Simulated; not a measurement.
**Molecular dynamics, with input and output: Si2NH6SCl (part 4 of 4)**

Continued. System: Si2NH6SCl, SMILES N[Si]([SiH3])(S)Cl. Method: RKS B3LYP-D4/STO-3G. It belongs to a series of runs on one base structure; here: dynamics from the start.

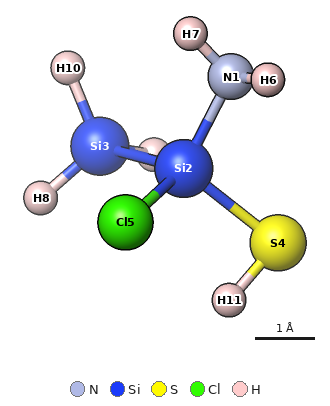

Figure 1. The geometry at step 239 of the log (ball-and-stick view, seen at a tilt; atoms are numbered from 1 in the order of the input).

### Trajectory as extended XYZ, continued
```
11
Properties=species:S:1:pos:R:3:forces:R:3 step=160 time_fs=40.0 energy=-40245.00751 temperature=123.2
N    -1.2010    1.3575    0.0288   -1.5165   1.4627   0.0316
Si   -0.2629    0.0664   -0.4734    0.6827  -1.8966  -0.8318
Si    1.2685   -0.4381    1.1167    2.4076  -0.1418  -3.0070
S    -1.7011   -1.5035   -0.7400   -0.4491  -0.3973  -0.2267
Cl    0.6447    0.3386   -2.4510   -0.0429   0.0486   0.5856
H    -2.0912    1.5386   -0.4983    0.4851   0.1032   0.3738
H    -0.8279    2.2496    0.4187    0.0098  -0.3365  -0.1514
H     2.3694   -1.1984    0.3341   -1.4779   0.8859   1.4775
H     0.7739   -1.1270    2.2192   -0.6265  -0.9316   1.0304
H     1.8153    0.7964    1.5694    0.3223   0.4233   0.2816
H    -1.1062   -2.3317   -1.6712    0.2055   0.7801   0.4364
11
Properties=species:S:1:pos:R:3:forces:R:3 step=167 time_fs=41.8 energy=-40245.04415 temperature=144.0
N    -1.2042    1.3556    0.0326   -0.4641   0.4444   0.4169
Si   -0.2647    0.0664   -0.4709    0.7517  -1.9974  -0.9654
Si    1.2691   -0.4373    1.1165    2.2522  -0.0524  -1.9440
S    -1.6989   -1.5057   -0.7373   -0.3782  -0.5532  -0.3811
Cl    0.6415    0.3339   -2.4584   -0.0902   0.0568   0.6936
H    -2.0522    1.5469   -0.4948   -0.9758   0.3221  -0.4769
H    -0.8191    2.2329    0.3871    0.4230   0.5519   0.3102
H     2.3757   -1.1907    0.3487   -1.4165   0.8527   1.3716
H     0.7661   -1.1602    2.2346   -0.2911  -0.4164   0.2820
H     1.8145    0.8190    1.5872    0.0733  -0.1357   0.0888
H    -1.1067   -2.3361   -1.6811    0.1156   0.9272   0.6043
11
Properties=species:S:1:pos:R:3:forces:R:3 step=175 time_fs=43.8 energy=-40245.17409 temperature=242.7
N    -1.2099    1.3548    0.0380   -0.1158   0.4024   0.5919
Si   -0.2663    0.0641   -0.4691    0.6928  -1.9390  -1.0730
Si    1.2722   -0.4358    1.1136    0.8095   0.3938   0.1811
S    -1.6965   -1.5095   -0.7345   -0.6302  -0.1697   0.0503
Cl    0.6378    0.3288   -2.4661   -0.1304   0.0524   0.7820
H    -2.0403    1.5662   -0.5015   -1.1993   0.3288  -0.6584
H    -0.7946    2.2325    0.3590    0.4130   0.5688   0.3277
H     2.3344   -1.1546    0.4103   -0.2501   0.0903   0.4946
H     0.7483   -1.2097    2.2586    0.1781   0.3633  -0.7617
H     1.8159    0.8374    1.6086   -0.1438  -0.5969  -0.0898
H    -1.1037   -2.3115   -1.6682    0.3764   0.5057   0.1552
11
Properties=species:S:1:pos:R:3:forces:R:3 step=183 time_fs=45.8 energy=-40245.12894 temperature=204.6
N    -1.2158    1.3558    0.0452   -1.0239   1.6086   0.0270
Si   -0.2668    0.0593   -0.4689    0.5466  -1.6989  -1.1323
Si    1.2765   -0.4337    1.1108   -1.3788   1.2910   2.0016
S    -1.6949   -1.5132   -0.7315   -0.9986   0.4226   0.7153
Cl    0.6343    0.3239   -2.4727   -0.1555   0.0341   0.8319
H    -2.0639    1.5980   -0.5298    0.4389  -0.1065   0.3283
H    -0.7584    2.2507    0.3415   -0.1224  -0.3365  -0.0576
H     2.2873   -1.1152    0.4878    1.7294  -1.2047  -0.8505
H     0.7335   -1.2482    2.2554    0.3714   0.7720  -1.1724
H     1.8120    0.8346    1.6305   -0.1867  -0.6118  -0.1212
H    -1.0855   -2.2685   -1.6460    0.7797  -0.1699  -0.5700
11
Properties=species:S:1:pos:R:3:forces:R:3 step=191 time_fs=47.8 energy=-40245.17134 temperature=234.3
N    -1.2248    1.3605    0.0532   -1.1295   1.7636  -0.3429
Si   -0.2662    0.0526   -0.4697    0.2646  -1.2570  -1.0857
Si    1.2791   -0.4298    1.1107   -1.6560   1.0485   1.6155
S    -1.6949   -1.5156   -0.7277   -0.8337   0.3845   0.6040
Cl    0.6308    0.3189   -2.4790   -0.1853   0.0190   0.8823
H    -2.0731    1.6256   -0.5518    1.1659  -0.3173   0.7857
H    -0.7254    2.2534    0.3244   -0.4064  -0.5631  -0.1883
H     2.3025   -1.1176    0.5366    1.9625  -1.3050  -1.0523
H     0.7304   -1.2602    2.2101    0.1706   0.6047  -0.7381
H     1.7982    0.8119    1.6441   -0.0161  -0.1056   0.0807
H    -1.0383   -2.2301   -1.6420    0.6634  -0.2723  -0.5611
11
Properties=species:S:1:pos:R:3:forces:R:3 step=199 time_fs=49.8 energy=-40245.34774 temperature=354.5
N    -1.2361    1.3698    0.0603    0.0882   0.4967   0.0178
Si   -0.2662    0.0436   -0.4714   -0.0831  -0.6158  -0.8839
Si    1.2805   -0.4242    1.1132    0.5136  -0.2654  -0.7312
S    -1.6965   -1.5169   -0.7235   -0.1279  -0.1835  -0.2154
Cl    0.6273    0.3143   -2.4840   -0.2231   0.0127   0.9302
H    -2.0439    1.6431   -0.5481    0.1966  -0.0373   0.0872
H    -0.7040    2.2375    0.3022   -0.2058   0.0111  -0.0118
H     2.3845   -1.1629    0.5471    0.0032   0.0624  -0.0787
H     0.7314   -1.2511    2.1363   -0.3738  -0.1387   0.3759
H     1.7819    0.7860    1.6587    0.2240   0.5614   0.3776
H    -0.9703   -2.1986   -1.6554   -0.0118   0.0965   0.1324
11
Properties=species:S:1:pos:R:3:forces:R:3 step=207 time_fs=51.8 energy=-40245.16848 temperature=229.5
N    -1.2459    1.3806    0.0668    1.4635  -1.0756   0.6691
Si   -0.2663    0.0330   -0.4741   -0.3989   0.0856  -0.6308
Si    1.2833   -0.4189    1.1147    2.2962  -0.7892  -2.2002
S    -1.6985   -1.5185   -0.7202    0.5385  -0.6047  -0.8964
Cl    0.6238    0.3104   -2.4880   -0.2547   0.0063   0.9573
H    -2.0114    1.6570   -0.5386   -1.1376   0.3959  -0.9571
H    -0.6901    2.2210    0.2816    0.1805   0.7224   0.1997
H     2.4706   -1.2049    0.5536   -1.4712   1.0590   0.5542
H     0.7176   -1.2453    2.0771   -0.7896  -0.7637   1.1921
H     1.7729    0.7802    1.6842    0.2315   0.6671   0.4292
H    -0.9018   -2.1620   -1.6654   -0.6581   0.2969   0.6829
11
Properties=species:S:1:pos:R:3:forces:R:3 step=215 time_fs=53.8 energy=-40245.16955 temperature=217.7
N    -1.2513    1.3891    0.0735    1.0422  -0.9156   0.1514
Si   -0.2670    0.0231   -0.4776   -0.5385   0.6905  -0.4518
Si    1.2890   -0.4140    1.1127    2.4262  -0.7136  -1.4132
S    -1.6993   -1.5211   -0.7180    0.6728  -0.5745  -0.9262
Cl    0.6204    0.3064   -2.4907   -0.2664  -0.0109   0.9424
H    -2.0182    1.6813   -0.5569   -0.3284   0.1131  -0.4114
H    -0.6713    2.2274    0.2666    0.0405   0.5354   0.0976
H     2.5042   -1.2091    0.5828   -1.7117   1.1997   0.5652
H     0.6745   -1.2603    2.0578   -0.4840  -0.4045   0.7799
H     1.7763    0.7968    1.7299   -0.0686   0.0235   0.0717
H    -0.8579   -2.1158   -1.6535   -0.7841   0.0569   0.5943
11
Properties=species:S:1:pos:R:3:forces:R:3 step=223 time_fs=55.8 energy=-40245.23148 temperature=259.7
N    -1.2532    1.3949    0.0792    0.3465   0.2017  -0.6073
Si   -0.2677    0.0149   -0.4818   -0.5312   1.1438  -0.2864
Si    1.2979   -0.4099    1.1086    0.8291  -0.4507   0.4315
S    -1.6997   -1.5249   -0.7161    0.2498  -0.1740  -0.3625
Cl    0.6166    0.3018   -2.4918   -0.2609  -0.0297   0.8894
H    -2.0343    1.7080   -0.5886    0.9220  -0.4029   0.5539
H    -0.6540    2.2533    0.2524   -0.4263  -0.2711  -0.1207
H     2.4764   -1.1717    0.6330   -0.7472   0.5425   0.0820
H     0.6149   -1.2873    2.0665    0.2752   0.4705  -0.2132
H     1.7780    0.8114    1.7753   -0.3110  -0.5175  -0.2926
H    -0.8411   -2.0662   -1.6221   -0.3461  -0.5125  -0.0742
11
Properties=species:S:1:pos:R:3:forces:R:3 step=231 time_fs=57.8 energy=-40245.10871 temperature=172.3
N    -1.2544    1.4016    0.0836    0.5433   0.2846  -0.6492
Si   -0.2683    0.0086   -0.4862   -0.4904   1.5048  -0.0452
Si    1.3084   -0.4060    1.1039   -1.8156   0.2997   1.9189
S    -1.6996   -1.5293   -0.7142   -0.1954   0.1635   0.1538
Cl    0.6122    0.2974   -2.4914   -0.2500  -0.0316   0.8189
H    -2.0157    1.7193   -0.6035    0.7788  -0.4491   0.5028
H    -0.6535    2.2702    0.2376   -0.4212  -0.5186  -0.1121
H     2.4256   -1.1162    0.6845    1.2361  -0.7606  -0.7213
H     0.5649   -1.2994    2.0708    0.8225   0.9642  -0.8138
H     1.7665    0.8035    1.8103   -0.3179  -0.5072  -0.3980
H    -0.8340   -2.0379   -1.5959    0.1099  -0.9497  -0.6547
11
Properties=species:S:1:pos:R:3:forces:R:3 step=239 time_fs=59.8 energy=-40245.06424 temperature=139.0
N    -1.2538    1.4088    0.0869    1.2046  -0.7779  -0.0940
Si   -0.2687    0.0044   -0.4905   -0.4266   1.7073   0.2130
Si    1.3159   -0.4013    1.1019   -2.9271   0.5979   1.8425
S    -1.6997   -1.5337   -0.7116   -0.0022   0.0708  -0.0306
Cl    0.6074    0.2928   -2.4900   -0.2354  -0.0104   0.7390
H    -1.9677    1.7150   -0.6054   -0.4229  -0.0851  -0.4251
H    -0.6654    2.2686    0.2199    0.1414   0.0132   0.1104
H     2.4195   -1.0880    0.7092    2.0846  -1.3157  -1.0022
H     0.5436   -1.2729    2.0466    0.8022   0.7211  -0.6468
H     1.7421    0.7804    1.8305   -0.1383  -0.0519  -0.2318
H    -0.8203   -2.0421   -1.5924   -0.0804  -0.8692  -0.4746
11
Properties=species:S:1:pos:R:3:forces:R:3 step=247 time_fs=61.8 energy=-40245.17793 temperature=226.7
N    -1.2501    1.4146    0.0894    1.0518  -1.5435  -0.0379
Si   -0.2696    0.0029   -0.4942   -0.2706   1.6926   0.3656
Si    1.3185   -0.3959    1.1028   -0.9111  -0.1593  -0.0187
S    -1.7005   -1.5384   -0.7091    0.5418  -0.2740  -0.5973
Cl    0.6023    0.2881   -2.4877   -0.2116   0.0187   0.6503
H    -1.9317    1.7080   -0.6247   -0.9230   0.0572  -0.7643
H    -0.6766    2.2686    0.2041    0.6921   0.5730   0.2771
H     2.4814   -1.1060    0.6976    0.4149  -0.2967  -0.3633
H     0.5548   -1.2192    2.0013    0.1344  -0.2051   0.2555
H     1.7157    0.7576    1.8386    0.1125   0.5698   0.0752
H    -0.8097   -2.0765   -1.6059   -0.6311  -0.4326   0.1579
11
Properties=species:S:1:pos:R:3:forces:R:3 step=255 time_fs=63.8 energy=-40245.10713 temperature=169.2
N    -1.2441    1.4170    0.0913    0.3594  -0.6561  -0.8314
Si   -0.2711    0.0034   -0.4972   -0.0120   1.4722   0.3872
Si    1.3196   -0.3909    1.1039    1.4737  -0.3269  -1.7180
S    -1.7011   -1.5433   -0.7076    0.7697  -0.5080  -0.8863
Cl    0.5973    0.2835   -2.4841   -0.1723   0.0423   0.5438
H    -1.9238    1.7025   -0.6679   -0.0726  -0.1537   0.1845
H    -0.6643    2.2872    0.2016    0.3055  -0.0356   0.1041
H     2.5578   -1.1377    0.6718   -1.2917   0.7346   0.2934
H     0.5710   -1.1713    1.9663   -0.6827  -1.2135   1.2673
H     1.6955    0.7583    1.8494    0.2036   0.6832   0.0953
H    -0.8208   -2.1295   -1.6141   -0.8806  -0.0386   0.5602
11
Properties=species:S:1:pos:R:3:forces:R:3 step=263 time_fs=65.8 energy=-40245.09119 temperature=159.1
N    -1.2372    1.4180    0.0905    0.1371   0.4000  -1.3297
Si   -0.2727    0.0058   -0.4997    0.2209   1.0916   0.3896
Si    1.3224   -0.3864    1.1033    1.7996  -0.2408  -1.4339
S    -1.7011   -1.5484   -0.7071    0.3948  -0.3576  -0.5655
Cl    0.5921    0.2787   -2.4792   -0.1175   0.0675   0.4152
H    -1.9208    1.6934   -0.7050    0.6235  -0.1911   0.9704
H    -0.6321    2.3036    0.2031   -0.4024  -0.8986  -0.1588
H     2.5867   -1.1416    0.6554   -1.7390   1.0009   0.5088
H     0.5642   -1.1656    1.9745   -0.4846  -1.0671   1.0634
H     1.6861    0.7857    1.8622    0.0927   0.1819  -0.2299
H    -0.8642   -2.1841   -1.6012   -0.5251   0.0132   0.3706
11
Properties=species:S:1:pos:R:3:forces:R:3 step=271 time_fs=67.8 energy=-40245.24062 temperature=269.2
N    -1.2301    1.4191    0.0862    0.4201   0.0019  -0.9565
Si   -0.2748    0.0092   -0.5024    0.3445   0.6238   0.4878
Si    1.3267   -0.3825    1.1011    0.2530  -0.2947   0.1371
S    -1.7012   -1.5540   -0.7071   -0.3265   0.1205   0.1404
Cl    0.5871    0.2740   -2.4729   -0.0518   0.1071   0.2629
H    -1.9002    1.6776   -0.7053    0.2343   0.1371   0.5897
H    -0.6081    2.2864    0.1978   -0.4360  -0.6650  -0.1757
H     2.5573   -1.1107    0.6593   -1.0492   0.6058   0.2962
H     0.5426   -1.1995    2.0172    0.4563  -0.0571  -0.0595
H     1.6784    0.8195    1.8668   -0.0237  -0.3464  -0.5256
H    -0.9284   -2.2388   -1.5759    0.1789  -0.2330  -0.1969
11
Properties=species:S:1:pos:R:3:forces:R:3 step=279 time_fs=69.8 energy=-40245.21267 temperature=244.7
N    -1.2221    1.4195    0.0785    0.7198  -1.3647  -0.1114
Si   -0.2760    0.0133   -0.5044    0.3598   0.0903   0.5928
Si    1.3307   -0.3793    1.0992   -2.1570   0.1439   1.4789
S    -1.7019   -1.5597   -0.7071   -0.7491   0.4478   0.5605
Cl    0.5823    0.2696   -2.4661    0.0264   0.1569   0.1005
H    -1.8710    1.6708   -0.6856   -0.8021   0.5576  -0.4989
H    -0.5975    2.2465    0.1859    0.2325   0.4598   0.0503
H     2.4917   -1.0571    0.6747    0.7533  -0.4272  -0.3488
H     0.5383   -1.2368    2.0574    1.0356   0.6687  -0.8395
H     1.6679    0.8372    1.8518   -0.0139  -0.4218  -0.5089
H    -0.9878   -2.3016   -1.5583    0.5948  -0.3113  -0.4755
11
Properties=species:S:1:pos:R:3:forces:R:3 step=287 time_fs=71.8 energy=-40245.14025 temperature=197.6
N    -1.2122    1.4169    0.0701    0.3101  -1.4451  -0.1704
Si   -0.2765    0.0177   -0.5059    0.3801  -0.4756   0.5569
Si    1.3315   -0.3757    1.0993   -3.5263   0.5182   1.6665
S    -1.7028   -1.5649   -0.7066   -0.5974   0.1688   0.2971
Cl    0.5778    0.2656   -2.4591    0.1203   0.1967  -0.0674
H    -1.8688    1.6874   -0.6823   -0.7201   0.4823  -0.4258
H    -0.5765    2.2232    0.1765    0.4536   0.8709   0.1597
H     2.4528   -1.0180    0.6750    2.1049  -1.1627  -0.8669
H     0.5724   -1.2488    2.0675    0.9436   0.7205  -0.8499
H     1.6550    0.8391    1.8210    0.1046  -0.0531  -0.2154
H    -1.0281   -2.3740   -1.5579    0.4269   0.1791  -0.0844
11
Properties=species:S:1:pos:R:3:forces:R:3 step=295 time_fs=73.8 energy=-40245.25838 temperature=270.3
N    -1.2011    1.4106    0.0611   -0.2048   0.3160  -0.8079
Si   -0.2767    0.0208   -0.5070    0.4243  -1.0040   0.4058
Si    1.3280   -0.3717    1.1018   -1.8144   0.0550   0.1072
S    -1.7047   -1.5698   -0.7059   -0.3389  -0.2745  -0.1014
Cl    0.5737    0.2624   -2.4519    0.2218   0.2151  -0.2362
H    -1.8933    1.7203   -0.6915    0.3713  -0.0624   0.5960
H    -0.5429    2.2311    0.1739   -0.2985  -0.0507   0.0213
H     2.4855   -1.0159    0.6433    0.9724  -0.4718  -0.4506
H     0.6387   -1.2366    2.0455    0.2759   0.0814  -0.0743
H     1.6432    0.8410    1.7850    0.2324   0.4111   0.1320
H    -1.0529   -2.4406   -1.5580    0.1586   0.7848   0.4081
11
Properties=species:S:1:pos:R:3:forces:R:3 step=303 time_fs=75.8 energy=-40245.18506 temperature=221.4
N    -1.1904    1.4045    0.0505   -0.3321   1.4986  -0.8499
Si   -0.2765    0.0221   -0.5076    0.3757  -1.4356   0.3095
Si    1.3227   -0.3676    1.1051    0.8345  -0.0197  -1.8653
S    -1.7074   -1.5751   -0.7057   -0.3790  -0.2499  -0.0578
Cl    0.5700    0.2590   -2.4449    0.3157   0.2250  -0.3912
H    -1.9072    1.7486   -0.6831    0.8004  -0.4145   0.8910
H    -0.5210    2.2367    0.1714   -0.7326  -0.6417  -0.0261
H     2.5522   -1.0260    0.5968   -0.8045   0.5172   0.2632
H     0.7144   -1.2244    2.0210   -0.5405  -0.8668   1.0363
H     1.6371    0.8590    1.7525    0.2434   0.4976   0.2709
H    -1.0723   -2.4794   -1.5388    0.2191   0.8897   0.4194
11
Properties=species:S:1:pos:R:3:forces:R:3 step=311 time_fs=77.8 energy=-40245.13910 temperature=194.5
N    -1.1804    1.4011    0.0378   -0.0926   0.9599  -0.2447
Si   -0.2759    0.0210   -0.5081    0.1551  -1.7090   0.3625
Si    1.3181   -0.3633    1.1065    1.9640   0.1288  -2.2449
S    -1.7105   -1.5808   -0.7053   -0.6533   0.2461   0.3520
Cl    0.5664    0.2559   -2.4382    0.3979   0.2328  -0.5321
H    -1.8944    1.7635   -0.6499    0.0889  -0.2775   0.1674
H    -0.5215    2.2161    0.1666   -0.2637  -0.1137   0.1801
H     2.5906   -1.0198    0.5607   -1.5907   0.9166   0.6021
H     0.7718   -1.2403    2.0324   -0.6630  -0.9447   1.1928
H     1.6403    0.8934    1.7292    0.1091   0.0747   0.1419
H    -1.0834   -2.4872   -1.5053    0.5481   0.4860   0.0228
11
Properties=species:S:1:pos:R:3:forces:R:3 step=319 time_fs=79.8 energy=-40245.19048 temperature=227.5
N    -1.1696    1.3999    0.0250    0.2824  -0.4089   0.5083
Si   -0.2750    0.0177   -0.5084   -0.1688  -1.7956   0.4975
Si    1.3159   -0.3587    1.1047    1.3374  -0.1263  -0.8166
S    -1.7147   -1.5863   -0.7047   -0.8722   0.7980   0.7356
Cl    0.5634    0.2531   -2.4322    0.4687   0.2296  -0.6573
H    -1.8765    1.7713   -0.6108   -1.0822   0.1288  -0.8659
H    -0.5311    2.1903    0.1677    0.5964   0.8727   0.4884
H     2.5725   -0.9803    0.5479   -1.2169   0.6857   0.4453
H     0.8059   -1.2880    2.0832   -0.1212   0.1159   0.1126
H     1.6508    0.9298    1.7132   -0.0798  -0.4757  -0.0574
H    -1.0724   -2.4753   -1.4739    0.8561  -0.0244  -0.3907
```

The run was set up as follows.

### The input
```yaml
crystal:
  periodic: [false, false, false]
  atoms:
    - { symbol: "N", position_ang: [-1.236595, 1.420693, 0.024271] }
    - { symbol: Si, position_ang: [-0.31638, 0.024925, -0.473767] }
    - { symbol: Si, position_ang: [1.281605, -0.431161, 1.075911] }
    - { symbol: S, position_ang: [-1.776132, -1.47855, -0.85802] }
    - { symbol: Cl, position_ang: [0.736398, 0.407204, -2.32395] }
    - { symbol: H, position_ang: [-1.980579, 1.720138, -0.645724] }
    - { symbol: H, position_ang: [-0.667455, 2.269807, 0.238958] }
    - { symbol: H, position_ang: [2.095446, -1.537769, 0.631028] }
    - { symbol: H, position_ang: [0.65797, -0.784692, 2.330433] }
    - { symbol: H, position_ang: [2.122871, 0.725856, 1.278491] }
    - { symbol: H, position_ang: [-0.85165, -2.393552, -1.256931] }
basis:
  gaussian: { orbitals: STO-3G }
hamiltonian:
  xc: b3lyp
  dispersion: d4
md:
  timestep: 0.25
  n_steps: 319
  ensemble: nvt_langevin
  temperature: 500.0
  initial_velocities: maxwell_boltzmann
  seed: 226478
  friction: 0.001
scf:
  lower_state_search: "off"
```

Launched with:
```bash
dft run input.yaml --threads 1 --pin off --max-ram 2048MiB --backend cpu --events-out ev --progress --plain --runs-dir out
```

### Results in brief

- outcome: finished
- mean temperature over the second half: 216 K
- trajectory: 319 steps, 79.75 fs
- ensemble: nvt_langevin
- temperature in the input: 500.0 K
- time step: 0.25 fs
- potential energy (last step): −40245.1907 eV
- mean-field energy (last step): −40244.6147 eV
- largest force (length of the vector) (last step): 1.871 eV/Å
- hardware: 1 thread of Arm Neoverse V1, 24 GiB of memory available, shared host
- wall time: 11 min
- peak memory: 0.11 GiB

So short a trajectory is not equilibrated. The logged temperature at the start can lie below the typed one, since it is counted over all degrees of freedom. The mean temperature stays far from the 500 K of the thermostat over the second half: the run isn't equilibrated.
